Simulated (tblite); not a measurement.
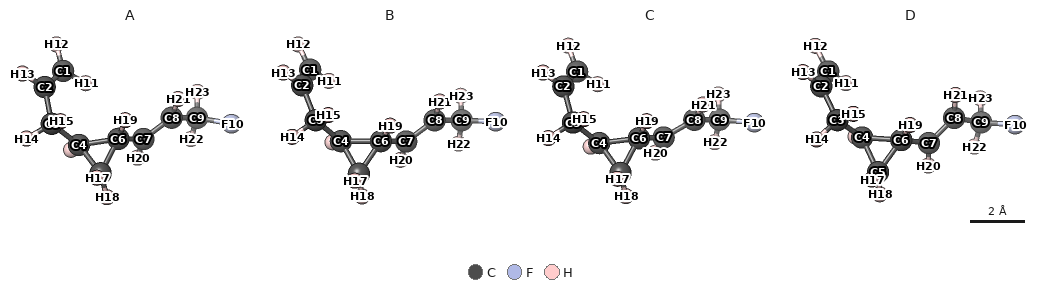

4 geometries from one relaxation of C$_{9}$H$_{13}$F, in shuffled order. The picture is a ball-and-stick view, seen at a tilt.

All numbers below come from tblite 0.8.0, GFN2-xTB geometry optimisation, gas phase. 

Put them in the order of the run, from the start to the converged end.

Answer. D, B, C, A. They are steps 0, 31, 70, 130, at +12.1 kcal/mol, +1.52 kcal/mol, +0.40 kcal/mol relative to the last. The largest move after the best rigid fit is that of an H atom, 0.81 Å. By element the largest moves are H 0.81 Å, C 0.56 Å, F 0.26 Å. Among the contacts that change: C–H 1.121 → 1.079 Å, C–H 1.126 → 1.095 Å, C–C 1.519 → 1.493 Å, C–C 1.483 → 1.501 Å. Among the angles between lasting bonds that change: C–C–C 112.3° → 120.3°, C–C–C 116.7° → 124.0°, C–C–H 119.7° → 113.5°. Among other motions, torsion angles change about C–C by about 30°, C–C by about 25°. The energy falls by 12.1 kcal/mol in 130 geometry steps. Cost: 1.9 s on 1 thread of Arm Neoverse N1, with other jobs on the host.
